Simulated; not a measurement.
## Electronic structure of BrFH$_{4}$O$_{2}$Si$_{2}$ (SMILES O[SiH2][Si](O)(F)Br) in real space

Input

```
crystal:
  periodic: [false, false, false]
  atoms:
    - { symbol: O, position_ang: [-2.2359, -0.206, -0.2627] }
    - { symbol: Si, position_ang: [-0.8207, -0.6869, -0.8671] }
    - { symbol: Si, position_ang: [0.9638, 0.4303, 0.103] }
    - { symbol: O, position_ang: [0.993, 0.3775, 1.7742] }
    - { symbol: F, position_ang: [2.3978, -0.2409, -0.3156] }
    - { symbol: Br, position_ang: [1.0316, 2.5827, -0.4483] }
    - { symbol: H, position_ang: [-2.4557, -0.39, 0.6517] }
    - { symbol: H, position_ang: [-0.7768, -0.492, -2.3484] }
    - { symbol: H, position_ang: [-0.7326, -2.1217, -0.5304] }
    - { symbol: H, position_ang: [1.7185, 0.6957, 2.2465] }
basis:
  gaussian: { orbitals: def2-SVP }
hamiltonian:
  xc: pbe
  dispersion: d4
relax:
  f_tol: 0.015
  max_steps: 40
output:
  orbitals: {}
```

Launched as:

```sh
dft run input.yaml --threads 2 --pin off --max-ram 3072MiB --backend cpu --events-out ev --progress --plain --runs-dir out
```

The fields are those of the relaxed geometry.

Method: RKS PBE-D4/def2-SVP.

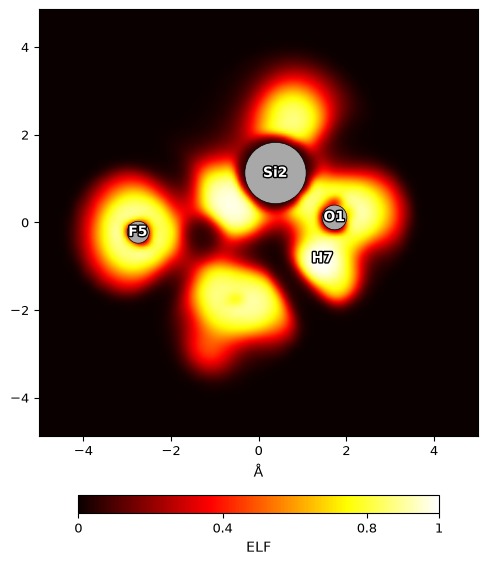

Figure 1. ELF on the plane of atoms Si2, O1 and H7. Grey discs cover the atomic cores.

> Describe what can be read from this map.

Atoms in the plane: O, Si, F and H.
Si–O (1.68 Å): the ELF peaks at about 0.85 between the atoms: a shared but strongly polarised pair.
O–H (0.98 Å): the ELF climbs to about 1 towards the hydrogen, as it does in any bond to H: a covalent bond by its length.
The ELF also peaks beside O4, F5 and O1, away from the bonds: lone-pair regions.

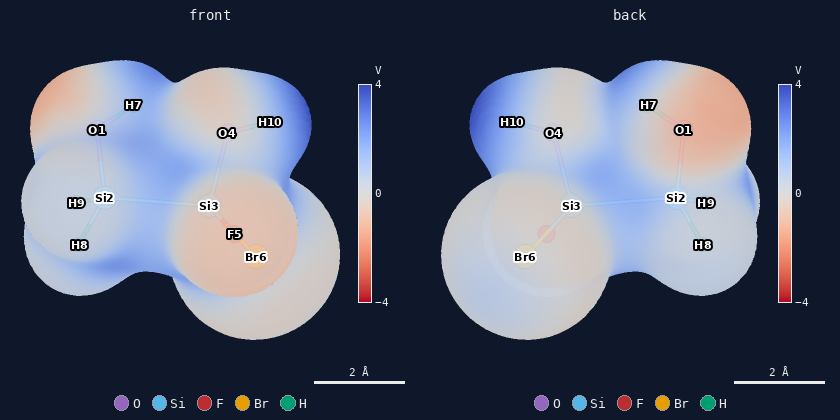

Figure 2. The electrostatic potential painted on the density surface at 0.004 e/bohr³, seen from the front and from behind; red is negative and blue positive.

> Which sites attract a positive test charge, and which a negative one?

A positive charge is drawn to the negative regions and a negative charge to the positive ones. The most negative region (about −1.4 V) lies over O1, the most positive (about +3.7 V) over H10. Br6 shows a σ-hole: about +0.7 V at the tip opposite its bond, against about −0.1 V on its flanks. O1 is a likely acceptor of a hydrogen bond.

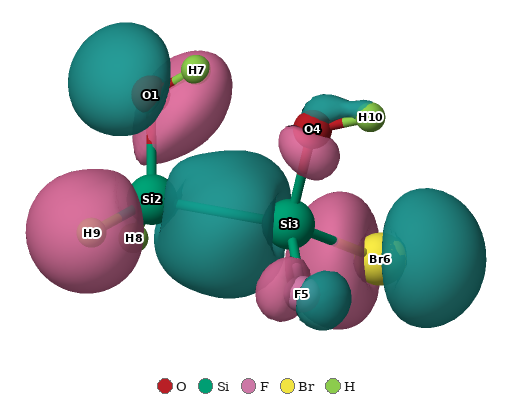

Figure 3. One frontier orbital at ±0.08 Å⁻³ᐟ² (teal and pink are the two phases), seen at a tilt.

> Which orbital is it: HOMO or LUMO?

The HOMO, at −6.85 eV. It lies mainly on O1 (about 30 %), Br6 (about 25 %), Si2 (about 15 %), Si3 (about 15 %) and H9 (about 10 %).

Cost: the PBE-D4/def2-SVP relaxation behind this (10 atoms in its input) took 77 s (wall time) on 2 threads of Arm Neoverse V1, with a peak memory of 0.19 GiB. The host was shared, and the program was a development build.
